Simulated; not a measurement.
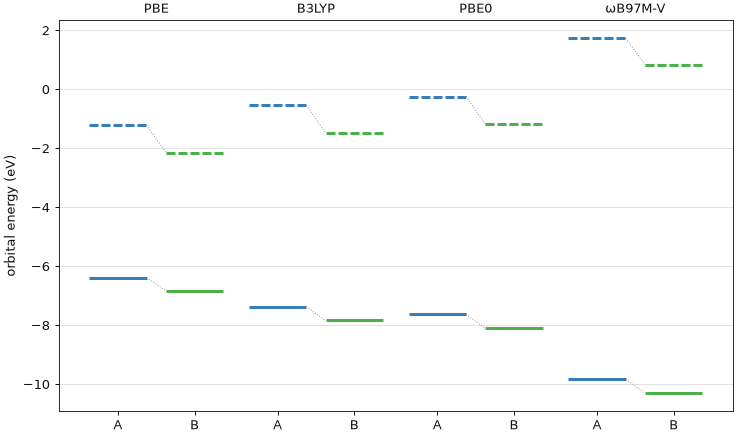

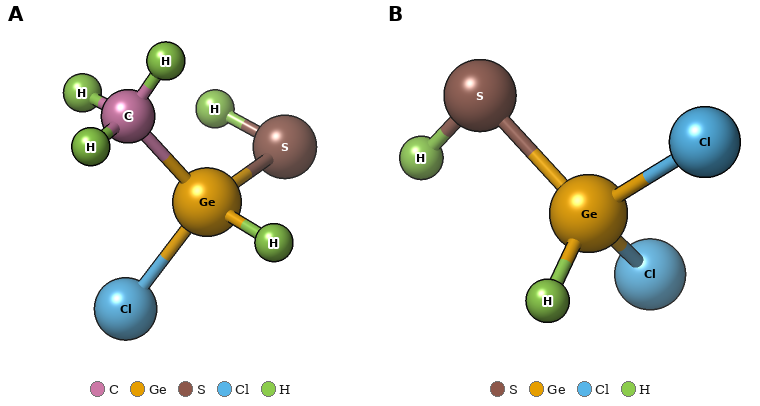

One change: A, CH₅ClGeS (SMILES [CH3][Ge@H]([SH])[Cl]), becomes B, GeH₂SCl₂ (SMILES [SH][GeH]([Cl])[Cl]). CH₃ on Ge is replaced by Cl. HOMO (solid) and LUMO (dashed) computed in def2-TZVPP at PBE0-D4/def2-TZVP geometries, both minima by their frequencies, gas phase. Empty levels above zero depend strongly on the basis.

> What does the change do to HOMO and LUMO?

PBE: the HOMO falls by 0.45 eV, the LUMO falls by 0.93 eV, and the separation goes from 5.16 to 4.68 eV. B3LYP: the HOMO falls by 0.47 eV, the LUMO falls by 0.95 eV, and the separation goes from 6.83 to 6.35 eV. PBE0: the HOMO falls by 0.47 eV, the LUMO falls by 0.93 eV, and the separation goes from 7.38 to 6.93 eV. ωB97M-V: the HOMO falls by 0.48 eV, the LUMO falls by 0.89 eV, and the separation goes from 11.56 to 11.15 eV.

> Do the functionals agree on the effect?

They agree on the direction for both levels; the HOMO shift lies between −0.48 and −0.45 eV and the LUMO shift between −0.95 and −0.89 eV, while the separations themselves differ by up to 6.5 eV between functionals.
